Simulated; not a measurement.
# How the conductance of NbN/AlN/NbN changes with thickness, part 3 of 6

How fast does the current through NbN/AlN/NbN fall with each added layer? Both electrodes are NbN rock salt(111); the barrier is AlN wurtzite(0001) (whole bilayers). In the first transport cell, after relaxation, the nearest pair of electrode and barrier is Nb–N at 2.12 Å, along the normal, at the lower face and Nb–N at 2.92 Å, along the normal, at the upper one. All share a net of side 3.125 Å, which strains the lower electrode by +0.0 % and the barrier by -0.2 %, against typed lattice constants near PBE's. The first steps treat the bulk electrodes alone.

PBE DFT, plane waves, PAW files (the session's first sound run).

So far. Step 3 (Relaxing the interfaces): The largest force component on a free atom ends at 0.037 eV/Å. The work functions of the outer faces are 5.91 and 5.63 eV.

## 4. The open system: T(E)

This step: PBE DFT, plane waves, PAW files; ballistic transmission by layer matching between semi-infinite leads.

System of this step: NbN/AlN/NbN. The cell holds 38 atoms: 16 Nb, 18 N and 4 Al. Its edges and angles: a = 3.125 Å, b = 3.125 Å, c = 62.252 Å, α = 90.0°, β = 90.0°, γ = 120.0°. Regions: left electrode, 15 atoms (8 Nb and 7 N); barrier, 8 atoms (4 N and 4 Al); right electrode, 15 atoms (8 Nb and 7 N). Vacuum lies along c.

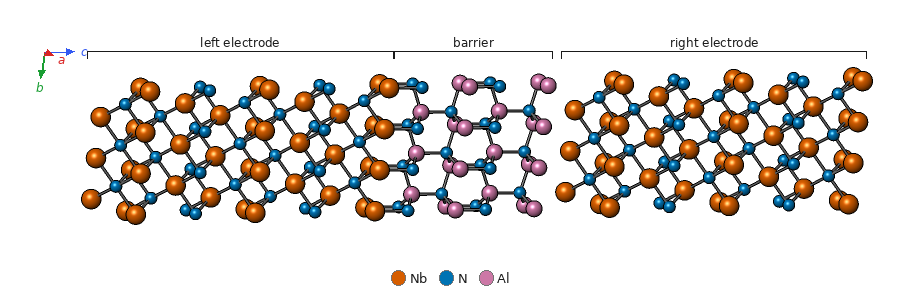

The cell of this step (niobium orange, nitrogen blue, aluminium pink). Bonds to atoms that aren't drawn are left out. 1×3×1 cells are drawn. Some periodic images of atoms are drawn too.

The relaxed core is set between ideal electrode layers (this cell holds 8 atomic planes between the electrodes; where that differs from the relaxed slab, whole periods were copied in or cut out without a new relaxation), which the solver continues as semi-infinite leads. A wide energy window on a coarse mesh (12×12) shows where the Fermi level lies against the barrier's bands; the projected density of states shows how far the metals' states reach in.

input.yaml reads:

```yaml
crystal:
  lattice:
    - [3.125, 0.0, 0.0]
    - [-1.5625, 2.7063293868, 0.0]
    - [0.0, 0.0, 62.2519120014]
  atoms:
    - { symbol: Nb, position: [0.33333333, 0.66666667, 0.1124463454] }
    - { symbol: "N", position: [0.66666667, 0.33333333, 0.1329519643] }
    - { symbol: Nb, position: [0.0, 0.0, 0.1534575833] }
    - { symbol: "N", position: [0.33333333, 0.66666667, 0.1739632022] }
    - { symbol: Nb, position: [0.66666667, 0.33333333, 0.1944688211] }
    - { symbol: "N", position: [0.0, 0.0, 0.21497444] }
    - { symbol: Nb, position: [0.33333333, 0.66666667, 0.2354800589] }
    - { symbol: "N", position: [0.66666667, 0.33333333, 0.2559856778] }
    - { symbol: Nb, position: [0.0, 0.0, 0.2764912968] }
    - { symbol: "N", position: [0.33333333, 0.66666667, 0.2969969157] }
    - { symbol: Nb, position: [0.66666667, 0.33333333, 0.3175025346] }
    - { symbol: "N", position: [0.0, 0.0, 0.3380081535] }
    - { symbol: Nb, position: [0.33333333, 0.66666667, 0.3585137724] }
    - { symbol: "N", position: [0.66666667, 0.33333333, 0.3790193914] }
    - { symbol: Nb, position: [0.0, 0.0, 0.3997396223] }
    - { symbol: "N", position: [0.0, 0.0, 0.433803115] }
    - { symbol: Al, position: [0.33333333, 0.66666667, 0.4424141092] }
    - { symbol: "N", position: [0.33333333, 0.66666667, 0.4735108549] }
    - { symbol: Al, position: [0.0, 0.0, 0.482669852] }
    - { symbol: "N", position: [0.0, 0.0, 0.5137123972] }
    - { symbol: Al, position: [0.33333333, 0.66666667, 0.5228955325] }
    - { symbol: "N", position: [0.33333333, 0.66666667, 0.5539036979] }
    - { symbol: Al, position: [0.0, 0.0, 0.5636254364] }
    - { symbol: Nb, position: [0.33333333, 0.66666667, 0.6008661718] }
    - { symbol: "N", position: [0.66666667, 0.33333333, 0.6209806086] }
    - { symbol: Nb, position: [0.0, 0.0, 0.6414862276] }
    - { symbol: "N", position: [0.33333333, 0.66666667, 0.6619918465] }
    - { symbol: Nb, position: [0.66666667, 0.33333333, 0.6824974654] }
    - { symbol: "N", position: [0.0, 0.0, 0.7030030843] }
    - { symbol: Nb, position: [0.33333333, 0.66666667, 0.7235087032] }
    - { symbol: "N", position: [0.66666667, 0.33333333, 0.7440143222] }
    - { symbol: Nb, position: [0.0, 0.0, 0.7645199411] }
    - { symbol: "N", position: [0.33333333, 0.66666667, 0.78502556] }
    - { symbol: Nb, position: [0.66666667, 0.33333333, 0.8055311789] }
    - { symbol: "N", position: [0.0, 0.0, 0.8260367978] }
    - { symbol: Nb, position: [0.33333333, 0.66666667, 0.8465424167] }
    - { symbol: "N", position: [0.66666667, 0.33333333, 0.8670480357] }
    - { symbol: Nb, position: [0.0, 0.0, 0.8875536546] }
kpoints:
  mp_grid: { grid: [12, 12, 1] }
scf:
  occupations: { method: fermi_dirac, width: 0.1 }
  max_iter: 150
hamiltonian:
  xc: pbe
output:
  transmission:
    kmesh: [12, 12]
    e_range: [-2.5, 2.5]
    de: 0.1
    leads: [[6, 8], [30, 32]]
  dos: { projected: true, e_range: [-6, 5], de: 0.05 }
  write_potential: true
  write_density: true
  volumetric_format: npy
  elf: true
```

Started as:

```console
$ dft run input.yaml --threads 4 --pin off --max-ram 12288MiB --backend cpu --events-out ev --progress --plain --runs-dir out
```

Numbers of over 12 decimals in the logs are rounded to 6 here.

Output:

```text
[...]
Crystal: 38 atoms, lattice volume = 526.482 Å³
Basis set: ecut = 420 eV, 10205 PW (Γ)
Bands: 193, of which v1, the nominal top of the filled ones, is band 155 counted from 1 (154 counted from 0)
Symmetry: 6 space group operations
[...]
k-points: 19 of 144 (time reversal used)
[...]
SCF iter   1: F=—  HF=-81933.215624 eV  |F-HF|=—  |Δ(HF+E_count)|=         —  Δρ=8.52e-3  dr2=1.33e1  ethr=1.77e-3  ⟨swp⟩=8.3  Hψ=17427  notcnv=0
[...]
SCF iter   9: F=-81933.051657 eV  HF=-81933.051657 eV  |F-HF|=6.64e-8  |Δ(HF+E_count)|=   7.87e-9  Δρ=2.51e-6  dr2=8.50e-8  ethr=3.23e-11  ⟨swp⟩=9.2  Hψ=12039  notcnv=0
SCF 1 converged in 9 iterations: F = -81933.051657 eV  dr2 = 8.50e-8
[...]
transmission: 101 of 1007 steps passed
transmission: 203 of 1007 steps passed
[...]
transmission: 1007 of 1007 steps passed
WARN: The output density's exchange-correlation potential varies sharply where the density is thin. Do not read a vacuum level from v_tot or v_xc, or from such a field of the output density. On a cell that repeats whose density bears no net charge and no dipole along the vacuum's axis use v_es (v_loc + v_h of the components); under efield.dipole_correction with no amplitude use v_es + v_field, which holds any externa [...]
SCF converged after 9 iterations
Free energy (F): -81933.051657 eV
[...]
Internal energy: -81932.437981 eV  (E = F + TS)
E sigma→0 (E₀):  -81932.744819 eV
Entropy (-TS):   -0.613676 eV (-16.149 meV/atom)
Fermi energy:    13.422787 eV
[...]
--- Band table (eV; the first three rows and the last of 19) ---
  k-point 0: bands = [... 151 lower, 12.3591, 12.3764, 12.3764, 12.4087, 12.6480, 12.6643, 12.6906, 12.7969, ... 34 higher]
  k-point 1: bands = [... 151 lower, 12.4258, 12.5406, 12.5638, 12.5699, 12.6781, 12.7053, 12.8183, 12.8860, ... 34 higher]
  k-point 2: bands = [... 151 lower, 12.5597, 12.5865, 12.6917, 12.9357, 12.9716, 13.0040, 13.0401, 13.0887, ... 34 higher]
  k-point 18: bands = [... 151 lower, 13.1919, 13.1995, 13.2178, 13.5098, 13.5866, 13.7271, 13.8672, 13.8881, ... 34 higher]
--- Transmission ---
  basis      : 73 plane waves across, 53 finite elements along
  points     : 19, standing for a mesh of 12 x 12
  energies   : 51 from -2.500000 to 2.500000 eV about the Fermi level, 0.100000 eV apart; the leads are filled to 0.000000 eV, and channels, transmission and decay are at 0.000000 eV
  crystal 0  : Nb1N1, at the sites [6, 8], period 2.5530 Å, over 17.87 Å; its Hamiltonian steps by up to 17.3 meV
    offset         : up to 0.0000 Å between an atom of the period and one for which it stands
    channels       : 1.847222e0 a spin
    conductance    : none, the energies end too early or step too widely for 300 K: set another output.transmission.e_range or a lower de, or, where they end at an eighth of basis.ecutwfc, a higher one
    slowest decay  : 0.0357 /Å at (0.3333, 0.3333)
  crystal 1  : N1Nb1, at the sites [30, 32], period 2.5530 Å, over 17.87 Å; its Hamiltonian steps by up to 15.6 meV
[...]
channels       : 1.763889e0 a spin
[...]
slowest decay  : 0.0006 /Å at (0.2500, 0.1667)
  junction   : crystal 0 to crystal 1, 17.09 to 45.17 Å
    transmission   : 1.267786e-3 a spin
[...]
```

It took 3 min on 4 threads of Arm Neoverse V1, shared host; peak memory 3.4 GiB; 12 min of CPU time.

Numbers from this step:

- free energy: -81933.0517 eV
- Fermi energy: 13.42 eV
- level to which the leads are filled: 0 eV from the Fermi level
- transmission at the Fermi level (a spin, zone mean): 0.001268
- channels of the lower lead: 1.847
- channels of the upper lead: 1.764
- potential step in the lower lead: 17.3 meV
- potential step in the upper lead: 15.6 meV

One spin. Table of transmission, zone mean by energy, zero at the Fermi level:

| energy (eV) | transmission, zone mean |
| --- | --- |
| -2.500 | 0.00188 |
| -2.000 | 0.00843 |
| -1.500 | 4.5e-4 |
| -1.000 | 5.7e-4 |
| -0.500 | 7.1e-4 |
| 0.000 | 0.00127 |
| 0.500 | 4.6e-4 |
| 1.000 | 3.6e-4 |
| 1.500 | 6.3e-4 |
| 1.800 | 0.00148 |
| 2.000 | 6.9e-4 |
| 2.500 | 3.9e-4 |

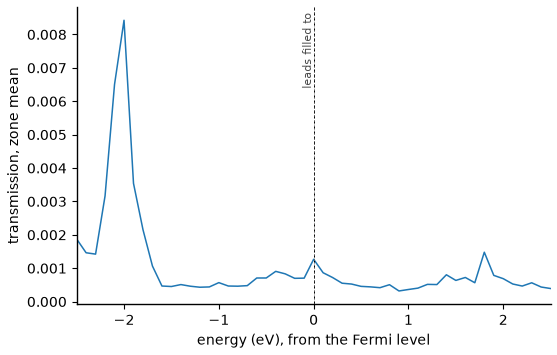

Transmission, zone mean against energy.

One spin. Open channels, zone mean against energy, zero at the Fermi level:

| energy (eV) | lower lead | upper lead |
| --- | --- | --- |
| -2.50 | 0.729 | 0.729 |
| -2.20 | 0.938 | 0.854 |
| -1.90 | 0.958 | 0.958 |
| -1.60 | 1.21 | 1.21 |
| -1.30 | 1.33 | 1.33 |
| -1.00 | 1.46 | 1.46 |
| -0.70 | 1.54 | 1.54 |
| -0.40 | 1.83 | 1.83 |
| -0.10 | 1.97 | 1.97 |
| 0.00 | 1.85 | 1.76 |
| 0.10 | 1.93 | 1.93 |
| 0.40 | 2.01 | 2.01 |
| 0.70 | 2.18 | 2.10 |
| 1.00 | 2.31 | 2.31 |
| 1.30 | 2.56 | 2.64 |
| 1.60 | 2.77 | 2.69 |
| 1.90 | 2.48 | 2.44 |
| 2.20 | 1.87 | 1.95 |
| 2.50 | 1.62 | 1.62 |

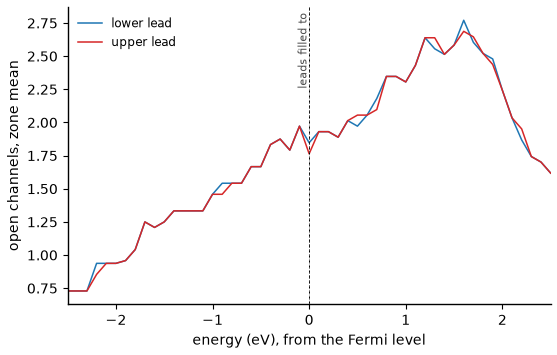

Open channels, zone mean, plotted against energy.

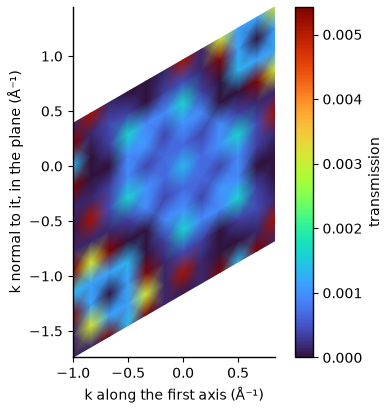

Transmission over k1 and k2. At 0.0000 eV from the Fermi level.

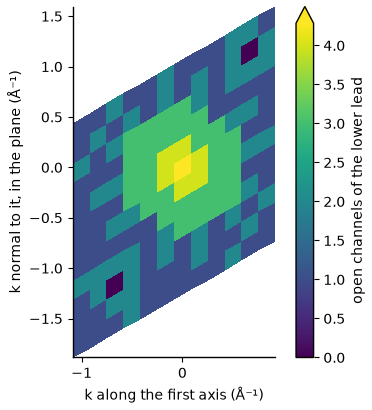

Open channels of the lower lead over k1 and k2. At 0.0000 eV from the Fermi level.

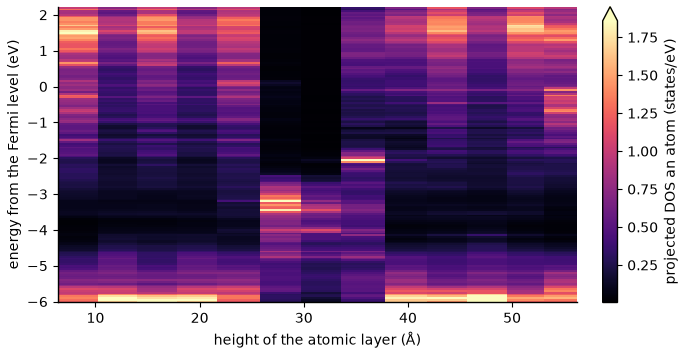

Projected DOS an atom over height of the atomic layer and energy from the Fermi level. Layers: Nb N Nb N Nb N Nb N Nb N Nb N Nb N Nb N Al N Al N Al N Al Nb N Nb N Nb N Nb N Nb N Nb N Nb N Nb; projections on atoms miss part of the total, and the computed bands can run out at the top of the range; a column is the mean of 3 neighbouring layers, the last of those left over.

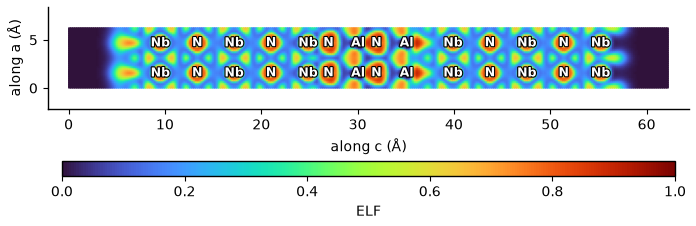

ELF in the ca plane at fractional y = 0.000, with atoms of Nb and N and Al within 0.2 Å of it. It is the smooth field of the valence electrons, not physical close to the nuclei. The map starts off the cell's origin, so that atoms lie inside it.

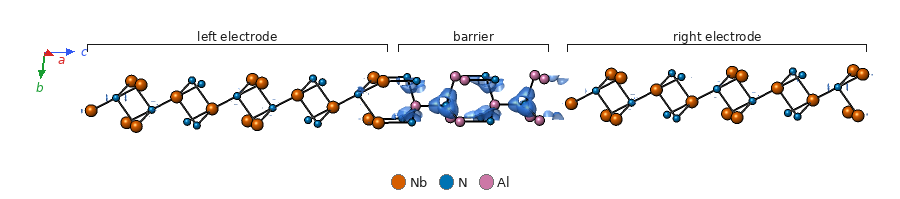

Surface of ELF = 0.81. Bonds to atoms that aren't drawn are left out.

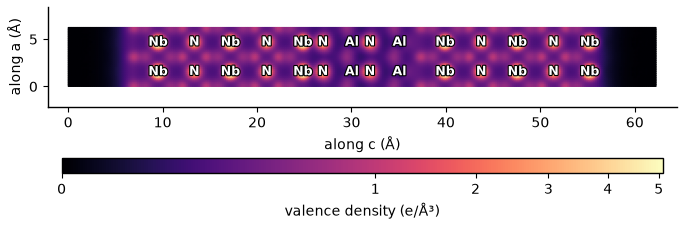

Valence density in the ca plane at fractional y = 0.000, with atoms of Nb and N and Al within 0.2 Å of it. It is the smooth field of the valence electrons, not physical close to the nuclei. The map starts off the cell's origin, so that atoms lie inside it. The colour scale is stretched toward low values.

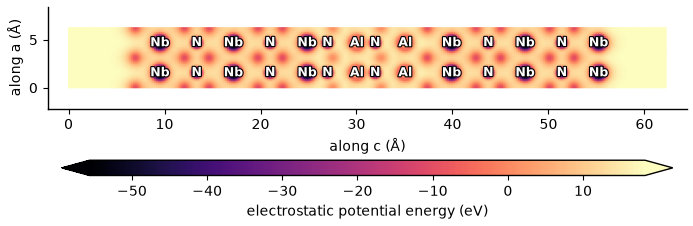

Electrostatic potential energy in the ca plane at fractional y = 0.000, with atoms of Nb and N and Al within 0.2 Å of it. With pseudopotentials it is smooth inside the atoms' cores, unlike the true potential. The map starts off the cell's origin, so that atoms lie inside it.

At the Fermi level the transmission is 0.0013, as a zone mean for one spin on this coarse mesh. At the Fermi level the layers of this cell's barrier hold from 0.0054 to 0.10 states an eV and atom. In the worse lead the potential repeats within 17 meV, which the program lets pass.

(Part 3 of 6 ends here.)

[Logs are printed without paths, hosts, clocks, repeated set-up lines and the standing remarks that a program may print on its own settings, such as how far it seeks lower states.]

[Hosts, paths, dates, database ids (printed as entryN), source tags and the programs' standing remarks are cut or masked in the printed files.]
